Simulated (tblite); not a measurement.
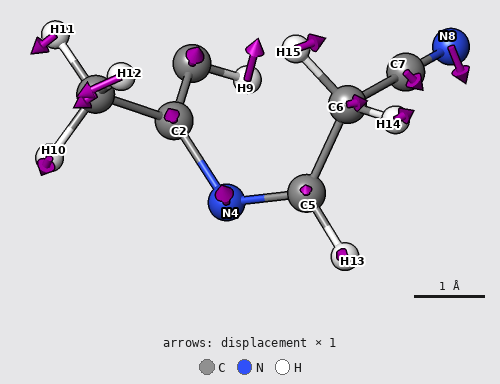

A relaxation of C6H7N2 (multiplicity 2). The starting structure is drawn; purple arrows show the displacements, at their true length. The two geometries are superimposed by the best rigid fit.

The picture is a ball-and-stick view, seen from a free direction.

Computed with GFN2-xTB geometry optimisation, gas phase in tblite 0.8.0. 

Question: What did the optimiser do to the structure, and how much energy did it gain?

Answer: An H atom moves most after the best rigid fit: 0.74 Å. By element the largest moves are H 0.74 Å, N 0.65 Å, C 0.44 Å. Near-neighbour distances that change, for instance: C–C 1.464 → 1.514 Å, C–N 1.298 → 1.252 Å, C–H 1.131 → 1.087 Å, C–C 1.478 → 1.440 Å. Among the angles between lasting bonds that change: C–C–H 118.6° → 137.0°, C–N–C 117.9° → 127.1°, C–C–C 116.8° → 124.9°. Among other motions, groups turn about C–N by about 35°. Over 85 geometry steps the energy falls by 0.636 eV.

Timing: the GFN2-xTB geometry optimisation behind this (15 atoms in its input) needed 0.72 s on one thread of Arm Neoverse N1, with a peak memory of 0.18 GiB. The host was shared with other jobs, which can slow a run.
